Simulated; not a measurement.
**B3Ta3: density, localisation and related maps**

The calculation's input:

```
crystal:
  periodic: [false, false, false]
  atoms:
    - {symbol: Ta, position_ang: [-2.617406, -0.709818, -0.089851]}
    - {symbol: Ta, position_ang: [1.486915, -0.380473, -0.494502]}
    - {symbol: Ta, position_ang: [-0.679506, -1.640809, -0.897634]}
    - {symbol: B, position_ang: [1.960090, 1.385877, 0.417444]}
    - {symbol: B, position_ang: [-0.625291, 0.120436, 0.319348]}
    - {symbol: B, position_ang: [0.475198, 1.224797, 0.745204]}
basis:
  gaussian: {orbitals: def2-TZVP, initial_orbitals: start.molden}
hamiltonian: {xc: pbe0, dispersion: d4}
scf: {omitted_lower_state_checks: [starts]}
output: {orbitals: {seedname: orbitals}}
```

Run with:

```sh
dft run in.yaml --threads 4 --pin off --events-out ev --progress --plain --max-ram 8704MiB
```

Geometry: PBE-D4/def2-SVP; core potentials replace the inner electrons of Ta.

All numbers below come from an electronic-structure code, RKS PBE0-D4/def2-TZVP.

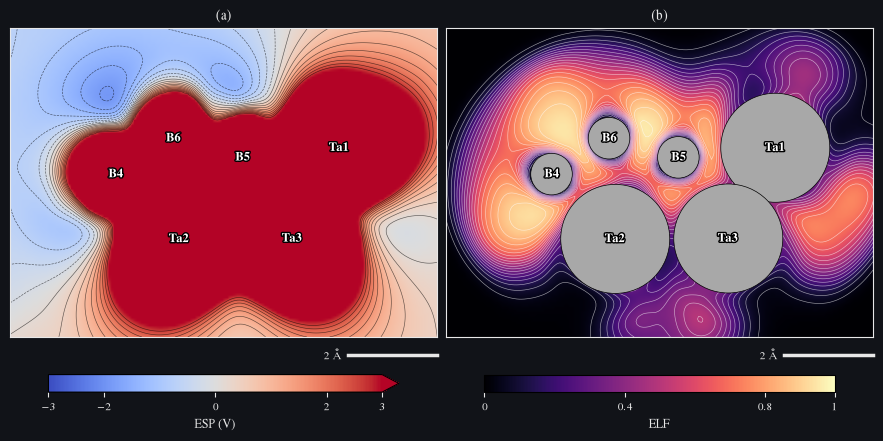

Figure 1. (a) electrostatic potential; (b) ELF on the molecular plane. Grey discs cover the atomic cores in the ELF map.

**What does the map show?**

Atoms in the plane: Ta and B. B–B (1.53 Å): the ELF peaks at about 0.90 between the atoms (a covalent bond). Ta–B (2.04 Å): the ELF peaks at about 0.65 in the valence shell of B, 0.7 Å from its nucleus, and is about 0.35 at the midpoint. Ta–Ta (2.30 Å): the ELF is about 0.40 at the midpoint. B–B (1.62 Å): the ELF peaks at about 0.90 between the atoms, as expected for a covalent bond. Ta–B (2.14 Å): the ELF peaks at about 0.70 in the valence shell of B, 0.7 Å from its nucleus, and is about 0.30 at the midpoint. In this plane, outside the dense part of the molecule, the potential is most negative (−1.9 V) near Ta1.

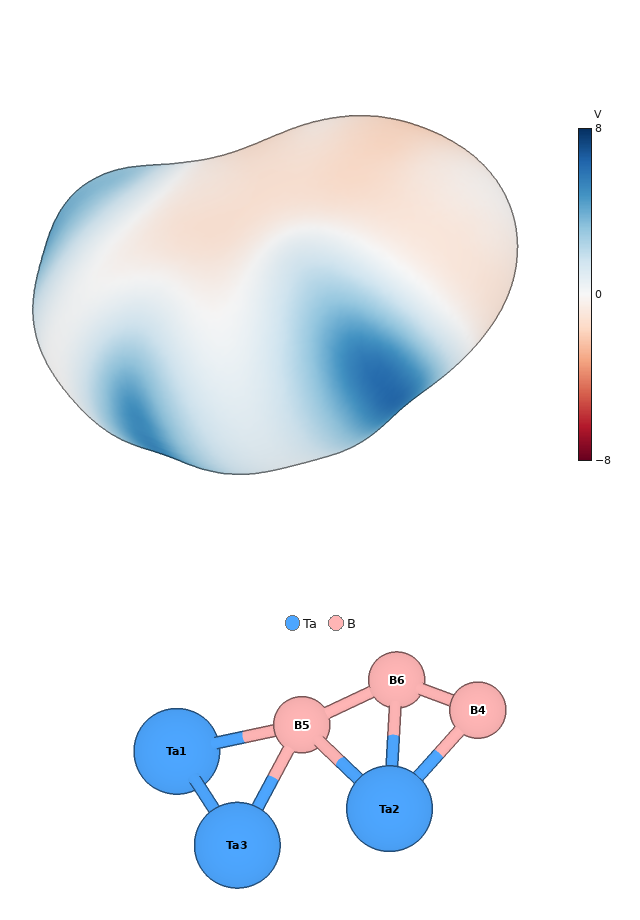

Figure 2. The electrostatic potential painted on the density surface at 0.004 e/bohr³, seen at a tilt; the colour scale runs from red (negative) to blue (positive). The bare structure is drawn below in the same view.

**Where is the surface potential most negative and most positive?**

The most negative region (about −1.8 V) lies over B4, the most positive (about +6.0 V) over Ta2.

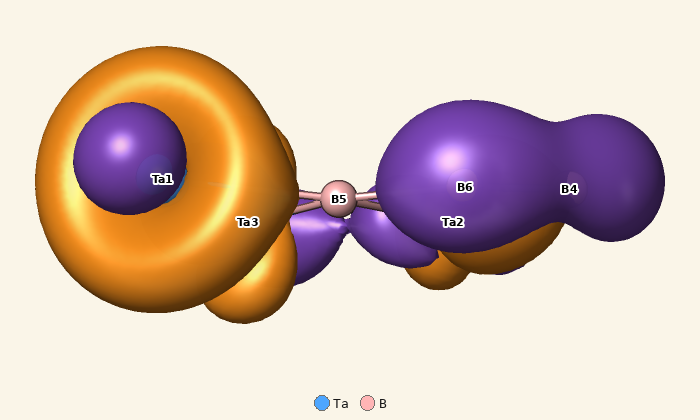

Figure 3. The HOMO−1 at ±0.1 Å⁻³ᐟ² (orange and purple are the two phases), seen from one side.

**Where does this orbital lie, and at what energy?**

It lies mainly on Ta1 (about 40 %), Ta3 (about 20 %), B6 (about 15 %), Ta2 (about 10 %) and B4 (about 10 %). Its energy is −5.13 eV.

Timing: the PBE0-D4/def2-TZVP single point behind this (6 atoms in its input) took 6 s of wall time on 4 threads of Arm Neoverse V2. The host was shared, so the time is rough. The program was a development build.
